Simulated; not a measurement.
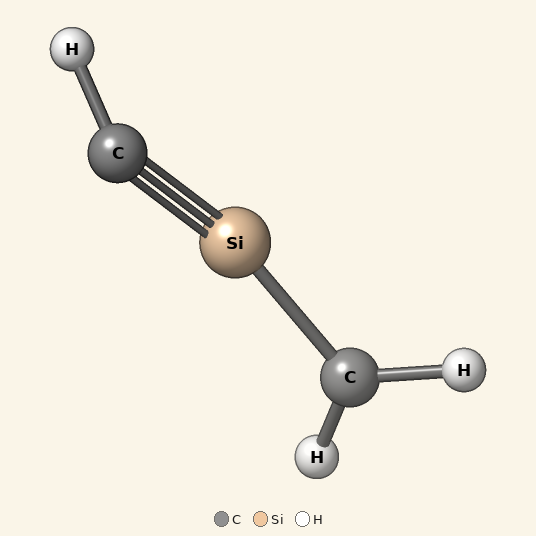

State: charge −1, singlet. The computed structure is the end point of a PBE0-D4/def2-TZVPD optimisation. No frequency run is at hand to confirm it as a minimum. Properties computed with RKS PBE0-D4/def2-TZVPPD.

### Estimate the HOMO energy (Kohn–Sham orbital).

−0.31 eV.

Time and hardware: the PBE0-D4/def2-TZVPPD run behind this (6 atoms in its input) took 2.1 s of wall time on 2 threads of Arm Neoverse V1. The host was shared with other jobs. The program was a development build.
